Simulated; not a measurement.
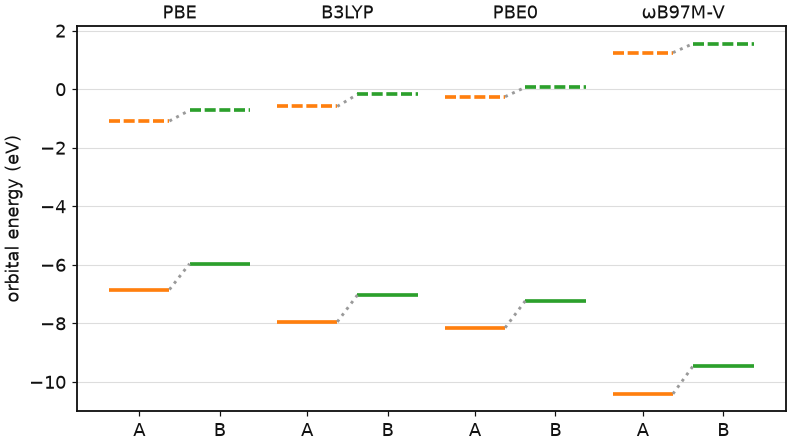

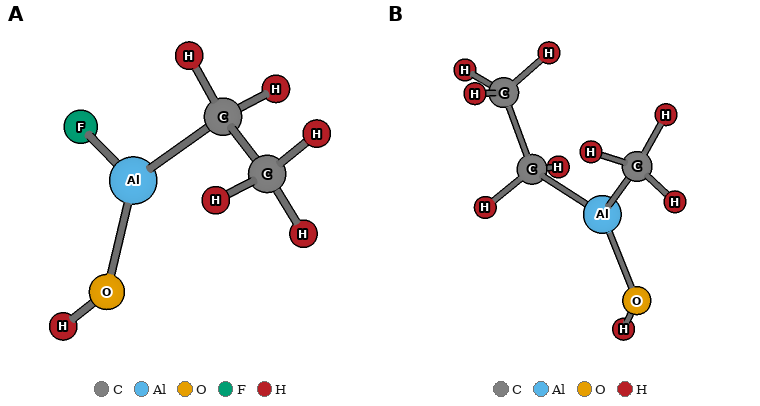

One change: A, C₂H₆AlFO (SMILES C[CH2][Al]([OH])[F]), becomes B, C₃H₉AlO (SMILES C[CH2][Al]([CH3])[OH]). F on Al is replaced by CH₃. HOMO (solid) and LUMO (dashed) computed in def2-TZVPP at PBE0-D4/def2-TZVP geometries, both minima by their frequencies, gas phase. Empty levels above zero depend strongly on the basis.

**What does the change do to HOMO and LUMO?**

PBE: the HOMO rises by 0.89 eV, the LUMO rises by 0.36 eV, and the separation goes from 5.76 to 5.24 eV. B3LYP: the HOMO rises by 0.92 eV, the LUMO rises by 0.41 eV, and the separation goes from 7.36 to 6.86 eV. PBE0: the HOMO rises by 0.92 eV, the LUMO rises by 0.32 eV, and the separation goes from 7.90 to 7.30 eV. ωB97M-V: the HOMO rises by 0.95 eV, the LUMO rises by 0.31 eV, and the separation goes from 11.66 to 11.01 eV.

**Do the functionals agree on the effect?**

They agree on the direction for both levels; the HOMO shift lies between 0.89 and 0.95 eV and the LUMO shift between 0.31 and 0.41 eV, while the separations themselves differ by up to 5.9 eV between functionals.

Note: one conformer of each flexible molecule.
